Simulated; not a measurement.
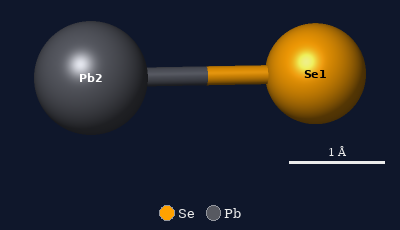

*The starting structure (ball-and-stick view, seen at a tilt; atoms are numbered from 1 in the order of the input). Sticks mark near contacts.*

Bond lengths as drawn: Pb–Se 2.40 Å.

## Geometry relaxation of PbSe

- system: PbSe
- method: r2SCAN/def2-SVP, RKS, core potentials def2-SVP

The geometry comes from this level: PBE0-D4/def2-TZVP. Figures and captions count atoms from 1; the log counts them from 0 in places.

**What the program printed**
```
The last accepted step is kept in runs//last_step.txt (removed where the run ends without a failure and the disk answers)
Functional definition: r2SCAN
  name "r2SCAN"
  parameter k0 = 0.174
  parameter k1 = 0.065
  parameter a1 = 4.9479
  exchange = r2scan_x(k0 = k0, k1 = k1, a1 = a1)
  correlation = r2scan_c
642 factors; their error is unknown
mean field evaluation 1: about -70590.9999 eV, gradient 2.4e1 eV
mean field evaluation 2: about -70538.5632 eV, gradient 9.9e1 eV
mean field evaluation 4: about -70593.7518 eV, gradient 1.7e0 eV
mean field evaluation 8: about -70593.7772 eV, gradient 1.4e-1 eV
mean field evaluation 16: about -70593.6800 eV, gradient 2.2e-6 eV
mean field -70593.67995487 eV, -2594.2698882266 hartree, gradient 2.1e-6 eV, S^2 0.000000; 0 other end points of the search recorded, 0 dependent functions left out
the calculation of the forces begins
reference -70593.67996180 eV, -2594.2698884813 hartree; 28, 28 occupied and 30, 30 virtual orbitals, 642 factors
relax step   1: F+E_penalty+E_count = -70593.67995487 eV  Δ(F+E_penalty+E_count) = +0.000e0 eV  max|allowed force component| = 6.889e-1 eV/Å  Δτ_max = 0.0000 Å  (28 SCF iters, accepted)
these checks for a lower state are left out or cut short: starts, cluster_reference, orbital_swaps, neighbouring_geometries, increment
642 factors; their error is unknown
mean field -70593.67352907 eV, -2594.2696520828 hartree, gradient 6.9e-5 eV, S^2 0.000000; 0 other end points of the search recorded, 0 dependent functions left out
the calculation of the forces begins
reference -70593.67353558 eV, -2594.2696523222 hartree; 28, 28 occupied and 30, 30 virtual orbitals, 642 factors
relax step   2: F+E_penalty+E_count = -70593.67352907 eV  Δ(F+E_penalty+E_count) = +6.426e-3 eV  max|allowed force component| = 7.861e-1 eV/Å  Δτ_max = 0.0380 Å  (24 SCF iters, rejected (line search))
these checks for a lower state are left out or cut short: starts, cluster_reference, orbital_swaps, neighbouring_geometries, increment
642 factors; their error is unknown
mean field -70593.69102221 eV, -2594.2702949437 hartree, gradient 7.1e-5 eV, S^2 0.000000; 0 other end points of the search recorded, 0 dependent functions left out
the calculation of the forces begins
reference -70593.69102896 eV, -2594.2702951919 hartree; 28, 28 occupied and 30, 30 virtual orbitals, 642 factors
relax step   3: F+E_penalty+E_count = -70593.69102221 eV  Δ(F+E_penalty+E_count) = -1.107e-2 eV  max|allowed force component| = 3.099e-2 eV/Å  Δτ_max = 0.0156 Å  (25 SCF iters, accepted)
these checks for a lower state are left out or cut short: starts, cluster_reference, orbital_swaps, neighbouring_geometries, increment
642 factors; their error is unknown
mean field evaluation 32: about -70593.7729 eV, gradient 1.8e-5 eV
mean field -70593.69104622 eV, -2594.2702958264 hartree, gradient 6.7e-5 eV, S^2 0.000000; 0 other end points of the search recorded, 0 dependent functions left out
the calculation of the forces begins
reference -70593.69105297 eV, -2594.2702960742 hartree; 28, 28 occupied and 30, 30 virtual orbitals, 642 factors
relax step   4: F+E_penalty+E_count = -70593.69104622 eV  Δ(F+E_penalty+E_count) = -2.402e-5 eV  max|allowed force component| = 3.501e-4 eV/Å  Δτ_max = 0.0008 Å  (26 SCF iters, accepted)
```

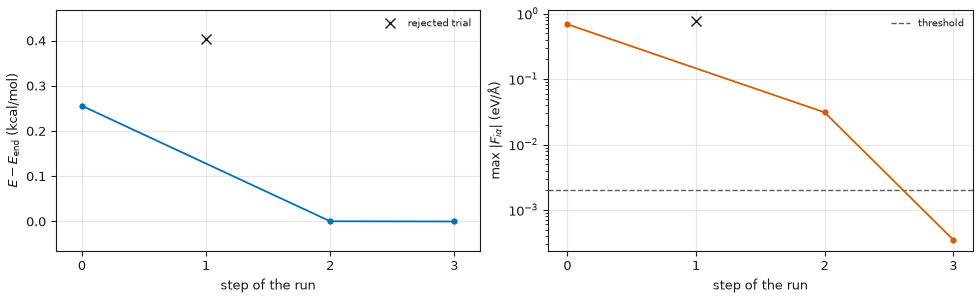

*Progress of the relaxation, step by step (the first geometry is step 0 here and step 1 in the log).*

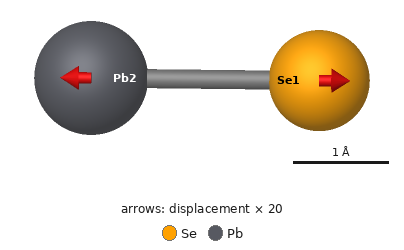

*The starting structure with the displacements as red arrows, magnified 20 times (ball-and-stick view, seen at a tilt). The two geometries are laid on each other by the best rigid fit.*

The energy falls by 0.26 kcal/mol in 3 geometry steps. The largest force component goes from 0.69 to 0.00035 eV/Å. The line search rejected the trial step at point 1 (counted from 0) and went back. The largest moves after the best rigid fit, 0.016 Å, are those of Se1 and Pb2. Largest moves by element: Se 0.016 Å, Pb 0.016 Å. Among the contacts that change: Se1–Pb2 2.402 → 2.435 Å. (Atoms are counted from 1 in the order of the input.)

```
642 factors; their error is unknown
mean field -70593.69104622 eV, -2594.2702958264 hartree, gradient 6.7e-5 eV, S^2 0.000000; 1 other end points of the search recorded, 0 dependent functions left out
the calculation of the forces begins
reference -70593.69105297 eV, -2594.2702960742 hartree; 28, 28 occupied and 30, 30 virtual orbitals, 642 factors
Total energy: -70593.69105297 eV, -2594.2702960742 hartree
Atom 0 at    -0.000000     0.000000    -0.021369 Å, force    -0.000000     0.000000     0.000350 eV/Å
Atom 1 at     0.000000    -0.000000     2.413559 Å, force     0.000000    -0.000000    -0.000350 eV/Å
Dipole moment:    -0.000000     0.000000     0.757496 e Å
```

**Trajectory as extended XYZ (Å, eV, eV/Å), 4 frames, from step=1 to step=4**
```
2
Properties=species:S:1:pos:R:3:forces:R:3 step=1 energy=-70593.67995
Se    0.0000    0.0000   -0.0050    0.0000   0.0000  -0.6889
Pb    0.0000    0.0000    2.3972    0.0000   0.0000   0.6889
2
Properties=species:S:1:pos:R:3:forces:R:3 step=2 energy=-70593.67353 accepted=F
Se    0.0000    0.0000   -0.0430    0.0000   0.0000   0.7861
Pb    0.0000    0.0000    2.4351    0.0000   0.0000  -0.7861
2
Properties=species:S:1:pos:R:3:forces:R:3 step=3 energy=-70593.69102
Se    0.0000    0.0000   -0.0206    0.0000   0.0000  -0.0310
Pb    0.0000    0.0000    2.4128    0.0000   0.0000   0.0310
2
Properties=species:S:1:pos:R:3:forces:R:3 step=4 energy=-70593.69105
Se    0.0000    0.0000   -0.0214    0.0000   0.0000   0.0003
Pb    0.0000    0.0000    2.4136    0.0000   0.0000  -0.0003
```

This output came from the following input.

**Input**
```yaml
basis:
  gaussian:
    orbitals: def2-SVP
    final_grid: {core_spheres: 5, valence_spheres: 4, degree: 17}
crystal:
  periodic: [false, false, false]
  atoms:
    - {symbol: Se, position_ang: [0.000000, -0.000000, -0.004980]}
    - {symbol: Pb, position_ang: [-0.000000, 0.000000, 2.397170]}
hamiltonian:
  xc: {name: r2SCAN}
relax:
  f_tol: 0.002
```

Launched with:
```bash
dft run job.yaml --threads 1 --pin off --max-ram 3480MiB --events-out events.jsonl --progress --plain --runs-dir runs
```

**Key numbers**

| quantity | value |
| --- | --- |
| outcome | converged |
| total energy | −2594.270296 hartree |
| basis functions | 58 |
| largest force | 0.000 eV/Å |
| SCF solution under orbital rotations | stable |
| dipole moment | 3.64 D |
| hardware | 1 thread of Arm Neoverse V1, 24 GiB of memory available, shared host |
| wall time | 5.4 s |
| peak memory | 0.099 GiB |
